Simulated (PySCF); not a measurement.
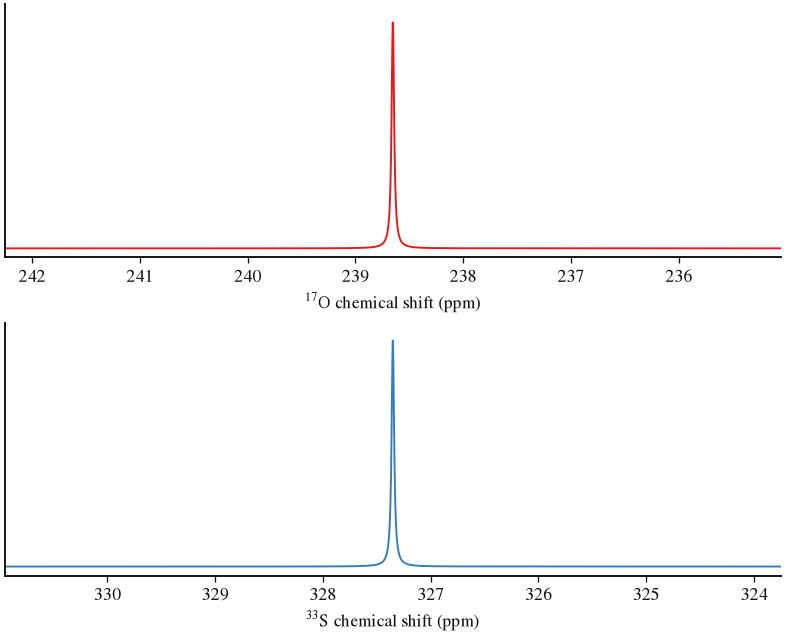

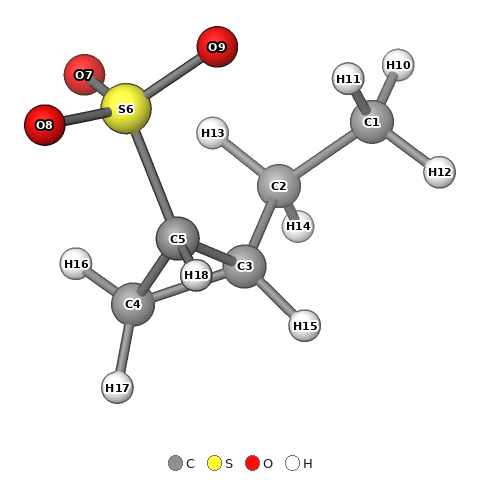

Spectrum and numbered structure of C₅H₉O₃S⁻, SMILES CC[C@@H]1C[C@@H]1S(=O)(=O)[O-]. GIAO shifts, PBE0/pcSseg-1 (IEF-PCM tetrahydrofuran), PySCF 2.14.0, at a PBE0-D3(BJ)/def2-SVP geometry (no frequency check), against H₂O for ¹⁷O and CS₂ for ³³S computed at the same level (¹⁷O: a single water molecule, while the usual scale starts at liquid water and gives values some tens of ppm lower). fully decoupled, line heights follow the number of nuclei, widths are arbitrary (no quadrupolar broadening); values of one conformer, averaged over methyl-type rotors and exact or near symmetry; other conformers aren't averaged in.

**Where does the ¹⁷O line lie?**

At 238.7 ppm (O7, O8 and O9).

**Where does the ³³S line lie?**

At 327.4 ppm (S6).

Note: an anion in a basis that has no diffuse functions.

The PBE0/pcSseg-1 NMR shielding run behind this (18 atoms in its input) took 34 s on one thread of Intel Xeon Platinum 8488C, with a peak memory of 1.1 GiB. The host was shared, so the time is rough.
